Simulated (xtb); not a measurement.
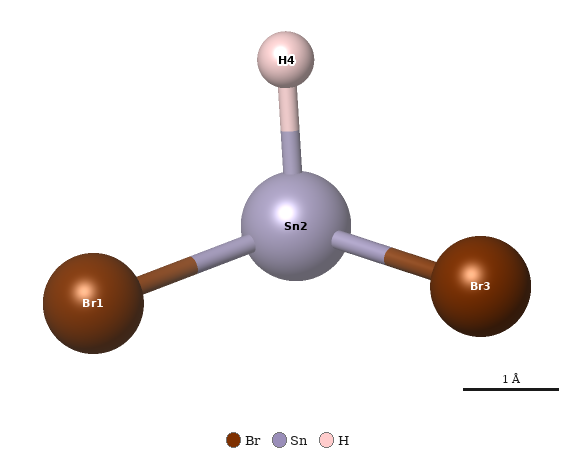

Figure 1. The starting structure (ball-and-stick view, seen at a tilt; atoms are numbered from 1 in the order of the input). Sticks mark near contacts.

# SnHBr2: molecular dynamics

- system: SnHBr2, multiplicity 2
- method: GFN1-xTB (xtb 6.7.1)

The geometry was optimised with GFN1-xTB.

### Input file (struc.xyz)
```
4
start
Br    -2.257420     0.196990    -0.199365
Sn     0.219465    -0.081501    -0.710968
Br     1.193636    -1.611585     1.073701
H      0.844319     1.496087    -0.163369
```

### File input.inp
```
$md
   temp=200
   time=0.2
   step=2
   dump=20
   hmass=1
   shake=0
   nvt=false
$end
```

Hardware: 1 thread of Intel Xeon @ 2.50GHz (Skylake/Cascade Lake), 189 GiB of memory available, shared host.

Launched with:
```bash
xtb struc.xyz --gfn 1 -c 0 -u 1 --md --input input.inp | tee run.log
```

### Log
```
* xtb version 6.7.1
   ID    Z sym.   atoms
    1   35 Br     1, 3
    2   50 Sn     2
    3    1 H      4

           -------------------------------------------------
          |                Calculation Setup                |
           -------------------------------------------------

          program call               : xtb struc.xyz --gfn 1 -c 0 -u 1 --md --input input.inp
          coordinate file            : struc.xyz
          omp threads                :                     1

           -------------------------------------------------
          |                 G F N 1 - x T B                 |
           -------------------------------------------------

      * Hamiltonian:
        H0-scaling (s, p, d)           1.850000    2.250000    2.000000
        zeta-weighting                 0.000000
      * Dispersion:
        s8                             2.400000
        a1                             0.630000
        a2                             5.000000
        s9                             0.000000
      * Repulsion:
        kExp                           1.500000
        rExp                           1.000000
      * Coulomb:
        alpha                          2.000000
        third order                    atomic
        anisotropic                    false
      * Halogen bond correction:
        rad-scale                      1.300000
        damping                        0.440000

          ...................................................
          :                      SETUP                      :
          :.................................................:
          :  # basis functions                  32          :
          :  # atomic orbitals                  29          :
          :  # shells                           11          :
          :  # electrons                        19          :
          :  # halogen bonds                     0          :
          :  max. iterations                   250          :
          :  Hamiltonian                  GFN1-xTB          :
          :  restarted?                      false          :
          :  GBSA solvation                  false          :
          :  PC potential                    false          :
          :  electronic temp.          300.0000000     K    :
          :  accuracy                    1.0000000          :
          :  -> integral cutoff          0.2500000E+02      :
          :  -> integral neglect         0.1000000E-07      :
          :  -> SCF convergence          0.1000000E-05 Eh   :
          :  -> wf. convergence          0.2000000E-04 e    :
          :  Broyden damping             0.4000000          :
          :  net charge                          0          :
          :  unpaired electrons                  1          :
          ...................................................

 iter      E             dE          RMSdq      gap      omega  full diag
   1    -10.3764275 -0.103764E+02  0.707E+00    3.79       0.0  T
   2    -10.4884361 -0.112009E+00  0.865E+00    4.38       1.0  T
   3    -10.8185057 -0.330070E+00  0.338E+00    5.08       1.0  T
   4    -10.8493180 -0.308123E-01  0.809E-01    4.93       1.0  T
   5    -10.8493726 -0.545918E-04  0.146E-01    4.89       1.0  T
   6    -10.8491258  0.246806E-03  0.225E-01    4.90       1.0  T
   7    -10.8493938 -0.268058E-03  0.753E-02    4.91       1.0  T
   8    -10.8494196 -0.258043E-04  0.418E-02    4.92       1.2  T
   9    -10.8494282 -0.854261E-05  0.182E-02    4.92       2.7  T
  10    -10.8494301 -0.189626E-05  0.491E-04    4.92     101.8  T
  11    -10.8494301 -0.118609E-08  0.158E-04    4.92     316.1  T
  12    -10.8494301 -0.129196E-09  0.179E-06    4.92   27978.8  T

   *** convergence criteria satisfied after 12 iterations ***

         #    Occupation            Energy/Eh            Energy/eV
      -------------------------------------------------------------
         1        2.0000           -0.9272799             -25.2326
       ...           ...                  ...                  ...
         4        2.0000           -0.4728255             -12.8662
         5        2.0000           -0.4647231             -12.6458
         6        2.0000           -0.4466127             -12.1529
         7        2.0000           -0.4361950             -11.8695
         8        2.0000           -0.4340655             -11.8115
         9        2.0000           -0.4326981             -11.7743
        10        1.0000           -0.3971126             -10.8060 (HOMO)
        11                         -0.2164094              -5.8888 (LUMO)
        12                         -0.2037652              -5.5447
        13                         -0.1649250              -4.4878
        14                         -0.1074629              -2.9242
        15                         -0.1032522              -2.8096
       ...                                ...                  ...
        29                          0.8727940              23.7499
      -------------------------------------------------------------
                  HL-Gap            0.1807032 Eh            4.9172 eV
             Fermi-level           -0.3607778 Eh           -9.8173 eV

 SCC (total)                   0 d,  0 h,  0 min,  0.013 sec
 SCC setup                      ...        0 min,  0.000 sec (  1.297%)
 Dispersion                     ...        0 min,  0.000 sec (  0.374%)
 classical contributions        ...        0 min,  0.000 sec (  0.175%)
 integral evaluation            ...        0 min,  0.003 sec ( 24.578%)
 iterations                     ...        0 min,  0.005 sec ( 35.952%)
 molecular gradient             ...        0 min,  0.004 sec ( 34.502%)
 printout                       ...        0 min,  0.000 sec (  2.801%)

         :::::::::::::::::::::::::::::::::::::::::::::::::::::
         ::                     SUMMARY                     ::
         :::::::::::::::::::::::::::::::::::::::::::::::::::::
         :: total energy             -10.840108012526 Eh    ::
         :: gradient norm              0.000122797233 Eh/a0 ::
         :: HOMO-LUMO gap              4.917185162118 eV    ::
         ::.................................................::
         :: SCC energy               -10.849430064499 Eh    ::
         :: -> electrostatic           0.004228935655 Eh    ::
         :: repulsion energy           0.010909704456 Eh    ::
         :: dispersion energy         -0.001587652483 Eh    ::
         :: halogen bond corr.         0.000000000000 Eh    ::
         :: add. restraining           0.000000000000 Eh    ::
         :: total charge               0.000000000009 e     ::
         :::::::::::::::::::::::::::::::::::::::::::::::::::::

           -------------------------------------------------
          |                Property Printout                |
           -------------------------------------------------

    * Orbital Energies and Occupations

         #    Occupation            Energy/Eh            Energy/eV
      -------------------------------------------------------------
         1        2.0000           -0.9272799             -25.2326
         2        2.0000           -0.6970557             -18.9679
         3        2.0000           -0.6920327             -18.8312
         4        2.0000           -0.4728255             -12.8662
         5        2.0000           -0.4647231             -12.6458
         6        2.0000           -0.4466127             -12.1529
         7        2.0000           -0.4361950             -11.8695
         8        2.0000           -0.4340655             -11.8115
         9        2.0000           -0.4326981             -11.7743
        10        1.0000           -0.3971126             -10.8060 (HOMO)
        11                         -0.2164094              -5.8888 (LUMO)
        12                         -0.2037652              -5.5447
        13                         -0.1649250              -4.4878
        14                         -0.1074629              -2.9242
        15                         -0.1032522              -2.8096
        16                         -0.0929665              -2.5297
        17                         -0.0889445              -2.4203
        18                         -0.0855328              -2.3275
        19                         -0.0820621              -2.2330
        20                         -0.0777125              -2.1147
        21                         -0.0682725              -1.8578
       ...                                ...                  ...
        29                          0.8727940              23.7499
      -------------------------------------------------------------
                  HL-Gap            0.1807032 Eh            4.9172 eV
             Fermi-level           -0.3607778 Eh           -9.8173 eV

  Mulliken/CM5 charges         n(s)   n(p)   n(d)
     1Br   -0.09581 -0.08764   1.967  5.135 -0.006
     2Sn    0.21134  0.15588   1.997  1.524  0.268
     3Br   -0.09584 -0.08768   1.967  5.135 -0.006
     4H    -0.01970  0.01944   1.020  0.000  0.000

Wiberg/Mayer (AO) data.
largest (>0.10) Wiberg bond orders for each atom

 ---------------------------------------------------------------------------
     #   Z sym  total        # sym  WBO       # sym  WBO       # sym  WBO
 ---------------------------------------------------------------------------
     1  35 Br   1.257 --     2 Sn   0.966     3 Br   0.164     4 H    0.127
     2  50 Sn   2.643 --     1 Br   0.966     3 Br   0.965     4 H    0.712
     3  35 Br   1.257 --     2 Sn   0.965     1 Br   0.164     4 H    0.127
     4   1 H    0.967 --     2 Sn   0.712     3 Br   0.127     1 Br   0.127
 ---------------------------------------------------------------------------

Topologies differ in total number of bonds
Writing topology from bond orders to xtbtopo.mol

 dipole moment from electron density (au)
     X       Y       Z
   0.6029   0.2663  -1.2566  total (Debye):    3.607

           -------------------------------------------------
          | TOTAL ENERGY              -10.840108012526 Eh   |
          | GRADIENT NORM               0.000122797233 Eh/α |
          | HOMO-LUMO GAP               4.917185162118 eV   |
           -------------------------------------------------
           -------------------------------------------------
          |               Molecular Dynamics                |
           -------------------------------------------------
 trajectories on xtb.trj or xtb.trj.<n>

 MD time /ps        :    0.20
 dt /fs             :    2.00
 SCC accuracy       :    2.00
 temperature /K     :  200.00
 max steps          :   100
 block length (av.) :  2500
 dumpstep(trj) /fs  :   20.00    10
 dumpstep(coords)/fs: 1000.00   500
 H atoms mass (amu) :     1
 # deg. of freedom  :    12
 SHAKE off
         time (ps)    <Epot>      Ekin   <T>   T     Etot       error
      0    0.00      0.00000   0.0133    0.    0.   -10.82681    0.0000
 average properties
 Epot               :  -10.728689951172845
 Epot (accurate SCC):  -10.835688624717262
 Ekin               :   4.1268780593054881E-003
 Etot               :  -10.724563073113542
 T                  :   217.19437497552835
 normal exit of md()

------------------------------------------------------------------------
------------------------------------------------------------------------
 total:
 *  cpu-time:     0 d,  0 h,  0 min,  1.059 sec
 * ratio c/w:     0.999 speedup
 SCF:
 *  cpu-time:     0 d,  0 h,  0 min,  0.013 sec
 * ratio c/w:     1.000 speedup
 MD:
 *  cpu-time:     0 d,  0 h,  0 min,  1.034 sec
 * ratio c/w:     0.999 speedup
```

### Standard error
```
normal termination of xtb
```

### Trajectory as extended XYZ (Å, eV, eV/Å), 10 frames, from step=0 to step=9
```
4
Properties=species:S:1:pos:R:3 step=0 time_fs=0.0 energy=-294.97437
Br   -2.2574    0.1970   -0.1994
Sn    0.2195   -0.0815   -0.7110
Br    1.1936   -1.6116    1.0737
H     0.8443    1.4961   -0.1634
4
Properties=species:S:1:pos:R:3 step=1 time_fs=20.0 energy=-294.80766
Br   -2.2466    0.1922   -0.2030
Sn    0.2190   -0.0641   -0.7063
Br    1.1862   -1.6262    1.0839
H     1.0943    1.4619   -0.9175
4
Properties=species:S:1:pos:R:3 step=2 time_fs=40.0 energy=-294.89047
Br   -2.2448    0.1912   -0.1982
Sn    0.2214   -0.0644   -0.7142
Br    1.1825   -1.6255    1.0875
H     0.9660    1.5132   -0.6508
4
Properties=species:S:1:pos:R:3 step=3 time_fs=60.0 energy=-294.87871
Br   -2.2478    0.1959   -0.1909
Sn    0.2302   -0.0746   -0.7248
Br    1.1771   -1.6126    1.0850
H     0.5823    1.3187    0.2130
4
Properties=species:S:1:pos:R:3 step=4 time_fs=80.0 energy=-294.83858
Br   -2.2574    0.1956   -0.1865
Sn    0.2403   -0.0783   -0.7250
Br    1.1713   -1.6058    1.0800
H     0.6189    1.2341    0.2978
4
Properties=species:S:1:pos:R:3 step=5 time_fs=100.0 energy=-294.89837
Br   -2.2648    0.1895   -0.1874
Sn    0.2445   -0.0713   -0.7158
Br    1.1681   -1.6133    1.0778
H     0.9721    1.4816   -0.5456
4
Properties=species:S:1:pos:R:3 step=6 time_fs=120.0 energy=-294.76018
Br   -2.2560    0.1859   -0.1909
Sn    0.2375   -0.0644   -0.7112
Br    1.1688   -1.6191    1.0794
H     1.0545    1.4256   -0.9475
4
Properties=species:S:1:pos:R:3 step=7 time_fs=140.0 energy=-294.93408
Br   -2.2380    0.1899   -0.1937
Sn    0.2233   -0.0687   -0.7181
Br    1.1740   -1.6169    1.0843
H     0.8776    1.4480   -0.2936
4
Properties=species:S:1:pos:R:3 step=8 time_fs=160.0 energy=-294.75746
Br   -2.2290    0.1963   -0.1949
Sn    0.2174   -0.0749   -0.7234
Br    1.1784   -1.6108    1.0852
H     0.5096    1.1774    0.3582
4
Properties=species:S:1:pos:R:3 step=9 time_fs=180.0 energy=-294.92858
Br   -2.2465    0.1975   -0.1967
Sn    0.2249   -0.0746   -0.7174
Br    1.1819   -1.6151    1.0828
H     0.7319    1.3901   -0.0203
```

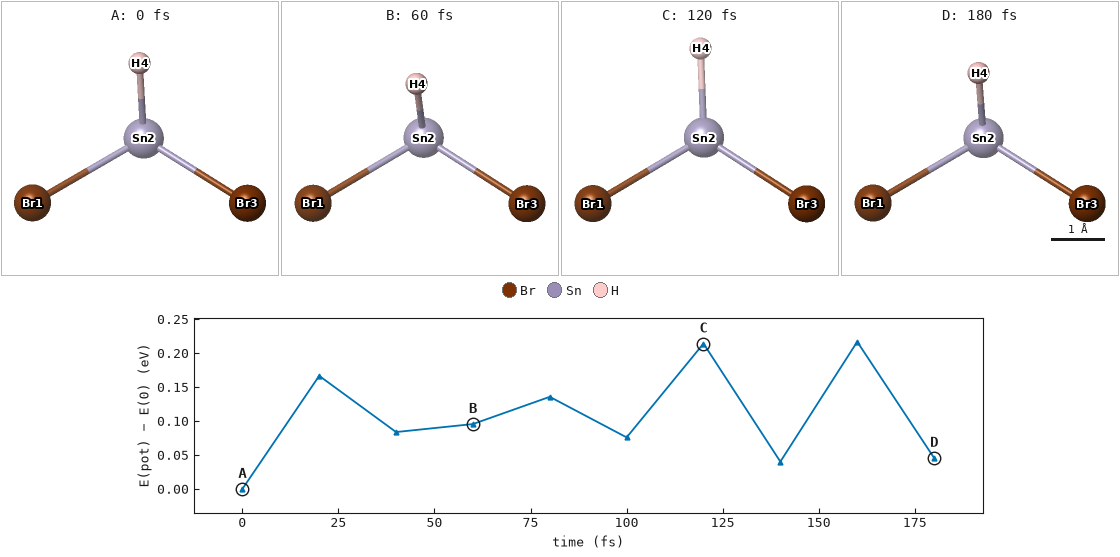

Figure 2. Frames of the molecular dynamics (ball-and-stick, seen on its broad side) above the curves, on which the letters mark them. The trajectory kept here has 10 frames over 180 fs. The potential energy ends 0.046 eV above its first value. After an unweighted best fit of the last frame on the first, the root-mean-square displacement is 0.08 Å, and H4 has moved furthest (0.12 Å).

### Summary

| quantity | value |
| --- | --- |
| outcome | finished |
| trajectory | 10 frames kept, 180 fs |
| electrons treated | 19 |
| potential energy (first step) | −10.840108 hartree |
| dispersion energy (first step) | −0.001588 hartree |
| basis functions (first step) | 32 |
| wall time | 1.2 s |
| peak memory | 0.072 GiB |

### Remarks

Settings chosen away from the usual ones: method = gfn1-xtb; task = md; geo = {"prev": "A"}; x = {"md_temperature": 200, "md_time": 0.2, "time_step": 2, "md_dump": 20, "hydrogen_mass": 1, "shake": 0, "nvt": "false"}. These settings are looser than, or depart from, a standard set-up, so the numbers are not reference values for this system. The record of the run, not the program, notes: no spin polarisation: high-spin states lie too high. So short a trajectory is not equilibrated.
